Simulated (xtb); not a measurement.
# Molecular dynamics, with input and output: CH5BrSi (part 1 of 3)

System: CH5BrSi.
Method: GFN1-xTB, ALPB solvent acetonitrile (xtb 6.7.1).

The geometry was optimised with GFN2-xTB.

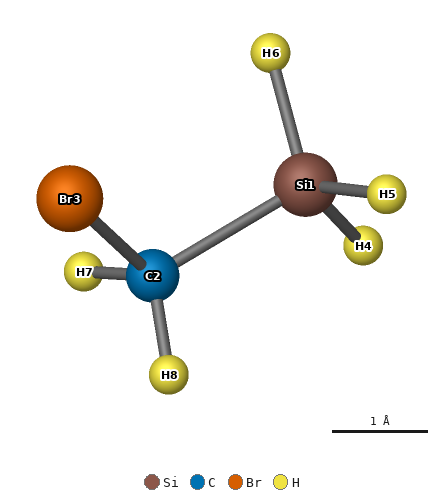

Fig. 1: The structure as given in the input (ball-and-stick view, seen at a tilt; atoms are numbered from 1 in the order of the input). Bond lengths as drawn: Br–C 1.95 Å, C–H 1.09 Å, C–Si 1.91 Å and H–Si 1.46 Å.

### Input file (input.sdf)
```

     RDKit          3D

  8  7  0  0  0  0  0  0  0  0999 V2000
   -0.8742    0.4173   -0.1005 Si  0  0  0  0  0  4  0  0  0  0  0  0
    0.7622   -0.5673   -0.0478 C   0  0  0  0  0  0  0  0  0  0  0  0
    2.0546    0.4130    1.0430 Br  0  0  0  0  0  0  0  0  0  0  0  0
   -1.8046   -0.3595   -0.9195 H   0  0  0  0  0  0  0  0  0  0  0  0
   -0.5830    1.7191   -0.6947 H   0  0  0  0  0  0  0  0  0  0  0  0
   -1.3459    0.5556    1.2750 H   0  0  0  0  0  0  0  0  0  0  0  0
    0.6607   -1.5461    0.4139 H   0  0  0  0  0  0  0  0  0  0  0  0
    1.2223   -0.6892   -1.0252 H   0  0  0  0  0  0  0  0  0  0  0  0
  2  1  1  0
  3  2  1  0
  4  1  1  0
  5  1  1  0
  6  1  1  0
  7  2  1  0
  8  2  1  0
M  END
$$$$
```

### File xcontrol
```
$chrg 0
$spin 0
$md
   temp=350
   time=0.2
   step=0.5
   dump=20.0
   hmass=1
   shake=0
$opt
   hlow=0.005
$end
```

Run on 1 thread of Intel Xeon @ 2.90GHz (Ice Lake), 16 GiB of memory available, shared host.

Run as:
```bash
xtb input.sdf -I xcontrol --gfn 1 --alpb acetonitrile --omd > input.out 2> xtb.err
```

### The program's output
```
* xtb version 6.7.1
   ID    Z sym.   atoms
    1   14 Si     1
    2    6 C      2
    3   35 Br     3
    4    1 H      4-8

           -------------------------------------------------
          |                Calculation Setup                |
           -------------------------------------------------

          program call               : xtb input.sdf -I xcontrol --gfn 1 --alpb acetonitrile --omd
          coordinate file            : input.sdf
          omp threads                :                     1

           -------------------------------------------------
          |                 G F N 1 - x T B                 |
           -------------------------------------------------

      * Hamiltonian:
        H0-scaling (s, p, d)           1.850000    2.250000    2.000000
        zeta-weighting                 0.000000
      * Dispersion:
        s8                             2.400000
        a1                             0.630000
        a2                             5.000000
        s9                             0.000000
      * Repulsion:
        kExp                           1.500000
        rExp                           1.000000
      * Coulomb:
        alpha                          2.000000
        third order                    atomic
        anisotropic                    false
      * Halogen bond correction:
        rad-scale                      1.300000
        damping                        0.440000

      * Solvation model:               ALPB
        Solvent                        acetonitrile
        Parameter file                 internal GFN1-xTB/ALPB
        Dielectric constant                3.7500E+01
        Reference state                gsolv [1 M gas/solution]
        Free energy shift                  6.2816E-03 Eh       3.9417E+00 kcal/mol
        Temperature                        3.5000E+02 K
        Density                            7.8600E-01 kg/L
        Solvent mass                       4.1050E+01 g/mol
        Interaction kernel             P16
        Born radius scaling (c1)           1.7240E+00
        Born radii integrator          GBOBC
        Born offset                        0.0000E+00 a0       0.0000E+00 AA
        H-bond correction              true
        Ion screening                  false
        Surface tension                    1.0000E-05 Eh       1.5569E+01 dyn/cm
        Grid points                               230 per atom

          ...................................................
          :                      SETUP                      :
          :.................................................:
          :  # basis functions                  34          :
          :  # atomic orbitals                  32          :
          :  # shells                           18          :
          :  # electrons                        20          :
          :  # halogen bonds                     0          :
          :  max. iterations                   250          :
          :  Hamiltonian                  GFN1-xTB          :
          :  restarted?                      false          :
          :  GBSA solvation                   true          :
          :  PC potential                    false          :
          :  electronic temp.          300.0000000     K    :
          :  accuracy                    1.0000000          :
          :  -> integral cutoff          0.2500000E+02      :
          :  -> integral neglect         0.1000000E-07      :
          :  -> SCF convergence          0.1000000E-05 Eh   :
          :  -> wf. convergence          0.2000000E-04 e    :
          :  Broyden damping             0.4000000          :
          :  net charge                          0          :
          :  unpaired electrons                  0          :
          ...................................................

 iter      E             dE          RMSdq      gap      omega  full diag
   1    -10.5910517 -0.105911E+02  0.632E+00    4.19       0.0  T
   2    -10.6184365 -0.273848E-01  0.339E+00    4.76       1.0  T
   3    -10.6163643  0.207219E-02  0.140E+00    4.61       1.0  T
   4    -10.6229612 -0.659691E-02  0.306E-01    4.71       1.0  T
   5    -10.6232047 -0.243503E-03  0.380E-02    4.72       1.0  T
   6    -10.6232168 -0.120663E-04  0.750E-03    4.72       4.7  T
   7    -10.6232173 -0.529115E-06  0.219E-03    4.72      16.1  T
   8    -10.6232173 -0.431389E-08  0.589E-04    4.72      60.1  T
   9    -10.6232173 -0.194879E-08  0.499E-05    4.72     708.5  T
  10    -10.6232173 -0.827605E-11  0.126E-05    4.72    2808.8  T

   *** convergence criteria satisfied after 10 iterations ***

         #    Occupation            Energy/Eh            Energy/eV
      -------------------------------------------------------------
         1        2.0000           -0.7130644             -19.4035
       ...           ...                  ...                  ...
         4        2.0000           -0.5349851             -14.5577
         5        2.0000           -0.5078058             -13.8181
         6        2.0000           -0.4738142             -12.8931
         7        2.0000           -0.4734403             -12.8830
         8        2.0000           -0.4717293             -12.8364
         9        2.0000           -0.4327107             -11.7747
        10        2.0000           -0.4209164             -11.4537 (HOMO)
        11                         -0.2476009              -6.7376 (LUMO)
        12                         -0.1998972              -5.4395
        13                         -0.1807838              -4.9194
        14                         -0.1757384              -4.7821
        15                         -0.1151778              -3.1341
       ...                                ...                  ...
        32                          1.3911198              37.8543
      -------------------------------------------------------------
                  HL-Gap            0.1733155 Eh            4.7162 eV
             Fermi-level           -0.3342587 Eh           -9.0956 eV

 SCC (total)                   0 d,  0 h,  0 min,  0.006 sec
 SCC setup                      ...        0 min,  0.000 sec (  2.800%)
 Dispersion                     ...        0 min,  0.000 sec (  0.327%)
 classical contributions        ...        0 min,  0.000 sec (  0.113%)
 integral evaluation            ...        0 min,  0.002 sec ( 25.589%)
 iterations                     ...        0 min,  0.002 sec ( 26.850%)
 molecular gradient             ...        0 min,  0.003 sec ( 43.056%)
 printout                       ...        0 min,  0.000 sec (  1.145%)

         :::::::::::::::::::::::::::::::::::::::::::::::::::::
         ::                     SUMMARY                     ::
         :::::::::::::::::::::::::::::::::::::::::::::::::::::
         :: total energy             -10.546812446396 Eh    ::
         :: total w/o Gsasa/hb       -10.539031900744 Eh    ::
         :: gradient norm              0.023981467063 Eh/a0 ::
         :: HOMO-LUMO gap              4.716154464701 eV    ::
         ::.................................................::
         :: SCC energy               -10.623217348042 Eh    ::
         :: -> electrostatic           0.004557340435 Eh    ::
         :: -> Gsolv                  -0.008054691760 Eh    ::
         ::    -> Gelec               -0.000274146108 Eh    ::
         ::    -> Gsasa               -0.013915819044 Eh    ::
         ::    -> Ghb                 -0.000146299623 Eh    ::
         ::    -> Gshift               0.006281573015 Eh    ::
         :: repulsion energy           0.078900596859 Eh    ::
         :: dispersion energy         -0.002495695213 Eh    ::
         :: halogen bond corr.         0.000000000000 Eh    ::
         :: add. restraining           0.000000000000 Eh    ::
         :: total charge               0.000000000000 e     ::
         :::::::::::::::::::::::::::::::::::::::::::::::::::::

      -----------------------------------------------------------
     |                   =====================                   |
     |                        A N C O P T                        |
     |                   =====================                   |
     |               Approximate Normal Coordinate               |
     |                Rational Function Optimizer                |
      -----------------------------------------------------------
      -----------------------------------------------------------
     |                   =====================                   |
     |                        A N C O P T                        |
     |                   =====================                   |
     |               Approximate Normal Coordinate               |
     |                Rational Function Optimizer                |
      -----------------------------------------------------------

          ...................................................
          :                      SETUP                      :
          :.................................................:
          :   optimization level             loose          :
          :   max. optcycles                   200          :
          :   ANC micro-cycles                  20          :
          :   degrees of freedom                18          :
          :.................................................:
          :   RF solver                   davidson          :
          :   write xtbopt.log                true          :
          :   linear?                        false          :
          :   energy convergence         0.5000000E-04 Eh   :
          :   grad. convergence          0.4000000E-02 Eh/α :
          :   maxmium RF displ.          1.0000000          :
          :   Hlow (freq-cutoff)         0.5000000E-02      :
          :   Hmax (freq-cutoff)         5.0000000          :
          :   S6 in model hess.         20.0000000          :
          ...................................................

generating ANC from exact Hessian ...
Using Lindh-Hessian (1995)
 Shifting diagonal of input Hessian by    1.9537700689866945E-003
 Lowest  eigenvalues of input Hessian
    0.000000    0.000000    0.000000    0.000000    0.000000    0.000000
    0.005000    0.007622    0.012709    0.015192    0.020309    0.026225
    0.030824    0.036443    0.045743    0.063168    0.111713    0.227715
 Highest eigenvalues
    0.372023    0.607321    0.613711    0.640963    0.933553    1.037483

........................................................................
.............................. CYCLE    1 ..............................
........................................................................

 iter      E             dE          RMSdq      gap      omega  full diag
   1    -10.6232173 -0.106232E+02  0.283E-06    4.72       0.0  T
   2    -10.6232173 -0.675016E-13  0.680E-07    4.72   52026.6  T
   3    -10.6232173  0.177636E-14  0.258E-07    4.72  100000.0  T
     SCC iter.                  ...        0 min,  0.001 sec
     gradient                   ...        0 min,  0.003 sec
 * total energy  :   -10.5468124 Eh     change       -0.1989520E-12 Eh
   gradient norm :     0.0239797 Eh/α   predicted     0.0000000E+00 (-100.00%)
   displ. norm   :     0.4757117 α      lambda       -0.4993789E-02
   maximum displ.:     0.3834721 α      in ANC's #2, #5, #7, ...

........................................................................
.............................. CYCLE    2 ..............................
........................................................................

 iter      E             dE          RMSdq      gap      omega  full diag
   1    -10.6246153 -0.106246E+02  0.253E-01    4.64       0.0  T
   2    -10.6251494 -0.534035E-03  0.100E-01    4.63       1.0  T
   3    -10.6252037 -0.543016E-04  0.495E-02    4.62       1.0  T
   4    -10.6252093 -0.568025E-05  0.175E-02    4.62       2.0  T
   5    -10.6252093  0.862062E-08  0.467E-03    4.62       7.6  T
   6    -10.6252094 -0.361110E-07  0.595E-04    4.62      59.5  T
   7    -10.6252094 -0.615234E-09  0.932E-05    4.62     379.4  T
   8    -10.6252094 -0.135323E-10  0.213E-05    4.62    1661.3  T
     SCC iter.                  ...        0 min,  0.001 sec
     gradient                   ...        0 min,  0.003 sec
 * total energy  :   -10.5501183 Eh     change       -0.3305828E-02 Eh
   gradient norm :     0.0115652 Eh/α   predicted    -0.3061941E-02 (  -7.38%)
   displ. norm   :     0.3814193 α      lambda       -0.2319251E-02
   maximum displ.:     0.3590610 α      in ANC's #2, #10, #5, ...

........................................................................
.............................. CYCLE    3 ..............................
........................................................................

 iter      E             dE          RMSdq      gap      omega  full diag
   1    -10.6255885 -0.106256E+02  0.232E-01    4.58       0.0  T
   2    -10.6259894 -0.400858E-03  0.123E-01    4.55       1.0  T
   3    -10.6260705 -0.810837E-04  0.536E-02    4.55       1.0  T
   4    -10.6260741 -0.361567E-05  0.175E-02    4.55       2.0  T
   5    -10.6260741 -0.205338E-07  0.370E-03    4.55       9.5  T
   6    -10.6260741 -0.160304E-07  0.432E-04    4.55      81.9  T
   7    -10.6260741 -0.451092E-09  0.189E-05    4.55    1867.6  T
   8    -10.6260741 -0.371614E-11  0.377E-06    4.55    9368.5  T
     SCC iter.                  ...        0 min,  0.001 sec
     gradient                   ...        0 min,  0.003 sec
 * total energy  :   -10.5514137 Eh     change       -0.1295446E-02 Eh
   gradient norm :     0.0105519 Eh/α   predicted    -0.1328332E-02 (   2.54%)
   displ. norm   :     0.0998380 α      lambda       -0.4457964E-03
   maximum displ.:     0.0738749 α      in ANC's #4, #5, #2, ...

........................................................................
.............................. CYCLE    4 ..............................
........................................................................

 iter      E             dE          RMSdq      gap      omega  full diag
   1    -10.6280071 -0.106280E+02  0.192E-02    4.62       0.0  T
   2    -10.6280096 -0.246817E-05  0.112E-02    4.62       3.2  T
   3    -10.6280104 -0.767779E-06  0.519E-03    4.62       6.8  T
   4    -10.6280104 -0.433071E-08  0.831E-04    4.62      42.6  T
   5    -10.6280104 -0.187424E-08  0.828E-05    4.62     427.2  T
   6    -10.6280104 -0.495959E-11  0.743E-06    4.62    4757.9  T
     SCC iter.                  ...        0 min,  0.001 sec
     gradient                   ...        0 min,  0.003 sec
 * total energy  :   -10.5516690 Eh     change       -0.2552916E-03 Eh
   gradient norm :     0.0061315 Eh/α   predicted    -0.2251213E-03 ( -11.82%)
   displ. norm   :     0.0659668 α      lambda       -0.1279544E-03
   maximum displ.:     0.0532734 α      in ANC's #2, #5, #4, ...

........................................................................
.............................. CYCLE    5 ..............................
........................................................................

 iter      E             dE          RMSdq      gap      omega  full diag
   1    -10.6294490 -0.106294E+02  0.416E-02    4.62       0.0  T
   2    -10.6294605 -0.114713E-04  0.160E-02    4.61       2.2  T
   3    -10.6294638 -0.326331E-05  0.808E-03    4.61       4.4  T
   4    -10.6294638 -0.848976E-07  0.203E-03    4.61      17.4  T
   5    -10.6294638 -0.760750E-08  0.535E-04    4.61      66.0  T
   6    -10.6294638 -0.376472E-09  0.330E-05    4.61    1070.9  T
   7    -10.6294638 -0.352429E-11  0.278E-06    4.61   12715.6  T
     SCC iter.                  ...        0 min,  0.001 sec
     gradient                   ...        0 min,  0.003 sec
 * total energy  :   -10.5517047 Eh     change       -0.3573210E-04 Eh
   gradient norm :     0.0018681 Eh/α   predicted    -0.6425630E-04 (  79.83%)
   displ. norm   :     0.0503520 α      lambda       -0.3965403E-04
   maximum displ.:     0.0327873 α      in ANC's #5, #2, #4, ...

   *** GEOMETRY OPTIMIZATION CONVERGED AFTER 5 ITERATIONS ***

------------------------------------------------------------------------
 total energy gain   :        -0.0048923 Eh       -3.0700 kcal/mol
 total RMSD          :         0.3117086 a0        0.1649 Å
 total power (kW/mol):        -2.5689453 (step) -450.4262 (real)
------------------------------------------------------------------------

 ANCopt (total)                0 d,  0 h,  0 min,  0.029 sec
 optimizer setup                ...        0 min,  0.000 sec (  0.153%)
 model hessian                  ...        0 min,  0.000 sec (  1.162%)
 ANC generation                 ...        0 min,  0.000 sec (  0.257%)
 coordinate transformation      ...        0 min,  0.000 sec (  0.057%)
 single point calculation       ...        0 min,  0.027 sec ( 96.353%)
 optimization log               ...        0 min,  0.000 sec (  0.637%)
 hessian update                 ...        0 min,  0.000 sec (  0.060%)
 rational function              ...        0 min,  0.000 sec (  0.792%)
```

Time and hardware: the xtb run behind this (8 atoms in its input) took 2.3 s on one thread of Intel Xeon Platinum 8375C (Ice Lake). The machine was shared with other jobs.
